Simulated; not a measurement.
# Layer-resolved density of states of Cs/Os(0001)

The density of states of Cs/Os(0001), projected onto the atoms of each layer (PBE, 7 × 7 k-points in the plane). Symbols along the top name the layers, the dashed line is the Fermi level. The brightest or darkest 1 % of values share one colour.

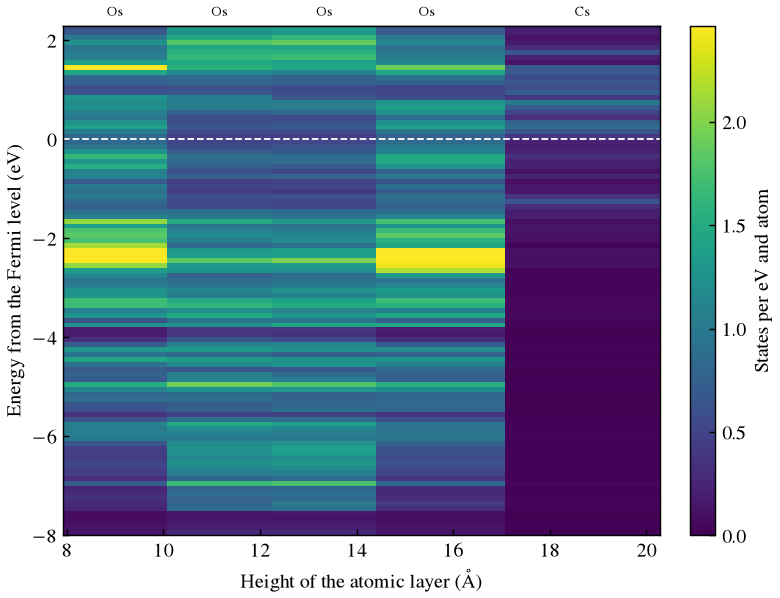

The filled Cs states in this window gather around −1.1 eV: 59 % of them lie within 0.75 eV of it. Within 1 eV of the Fermi level the Os layer at 9.0 Å has the most states, 1.11 per eV and atom, and the Cs layer at 18.7 Å (one atom a cell, where full layers have four) the fewest, 0.42. There is one Cs atom to 26.0 Å² of surface. Cs sits on the upper face alone, in hcp hollows; whether it would rather sit elsewhere isn't told here. The lower face is bare. Only some of the empty bands were computed, so the map stops below the last of them and may lack states near its top. Spin–orbit coupling is left out.

The run (relaxation of atoms and DOS, PBE, CsOs16, 17 atoms, k-mesh 7×7×1, cutoff 420 eV) took 4.5 min on 4 threads of Arm Neoverse V1, shared host.
